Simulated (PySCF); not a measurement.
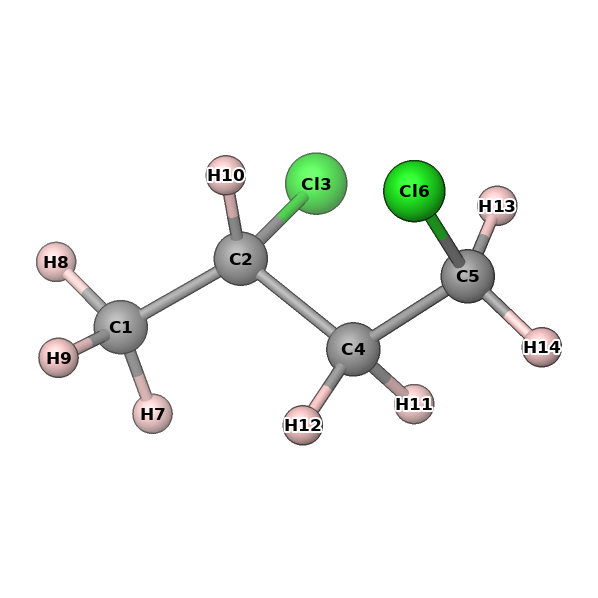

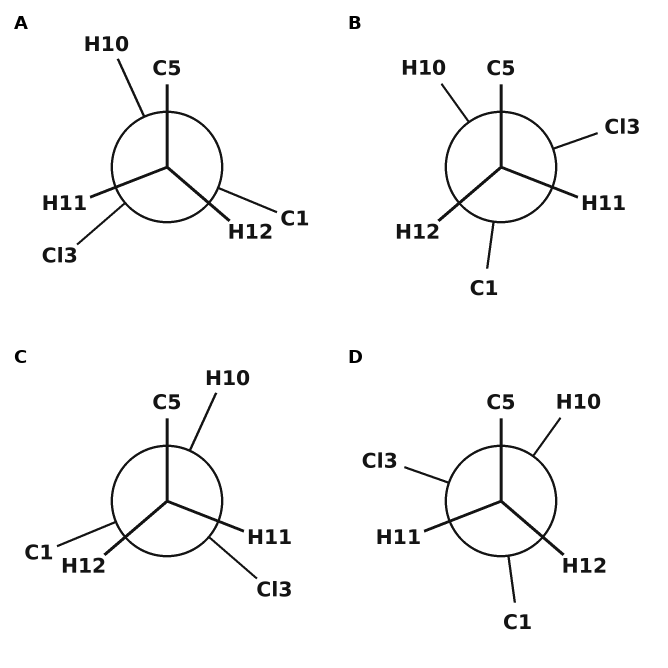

Depth is shown by fading: the farther an atom, the more it takes the colour of the background. Bonds that would overlap in a projection are set slightly apart. Geometry: a frame of a GFN2-xTB molecular-dynamics simulation, not a minimum.

> Which Newman projection shows the view along C4–C2, with C4 in front?

B. The torsion angle C5–C4–C2–Cl3 is 71°, synclinal (gauche).

Timing: the PBE0/pcSseg-1 NMR shielding run behind this (14 atoms in its input) needed 43 s of wall time on one thread (processor not recorded).
